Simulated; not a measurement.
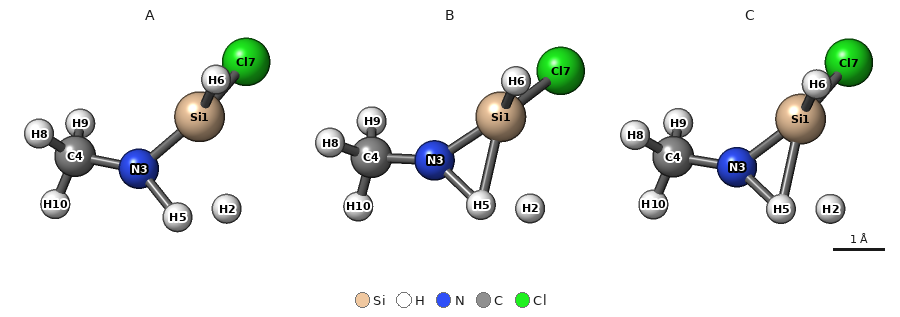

3 geometries from one constrained relaxation of CH6ClNSi, in shuffled order. Style: ball-and-stick. Shown at a tilt.

The reaction that was planned forms H2–H5 and breaks Si1–H2, N3–H5 (atoms numbered from 1 in input order).

Theory: RKS PBE0-D4/def2-SVP. Set-up: held fixed: the distance between atoms 2 (H) and 5 (H), the distance between atoms 1 (Si) and 2 (H), the distance between atoms 3 (N) and 5 (H), counting from 1; force threshold 0.04 eV/Å; at most 150 steps.

Question: Put them in the order of the run, from the start to the converged end.

Answer: A, C, B. They are steps 0, 3, 8, at +0.271 eV, +0.027 eV relative to the last. Over 8 geometry steps the energy falls by 0.271 eV. The largest force component left free by the constraints goes from 1.3 to 0.025 eV/Å. The atom that moves furthest after the best rigid fit is Cl7 (0.34 Å). By element the largest moves are Cl 0.34 Å, H 0.26 Å, N 0.19 Å, C 0.08 Å, Si 0.03 Å. Near-neighbour distances that change, for instance: Si1–H5 2.078 → 1.823 Å, Si1–Cl7 2.027 → 2.060 Å, Si1–H6 1.455 → 1.486 Å, N3–C4 1.451 → 1.429 Å. Bond angles that change, for instance: Si1–N3–C4 130.5° → 143.5°, N3–Si1–H6 134.3° → 128.6°, N3–Si1–Cl7 119.9° → 123.2°. The run took 9.5 s on 4 threads of Intel Xeon 6975P-C, with other jobs on the host.
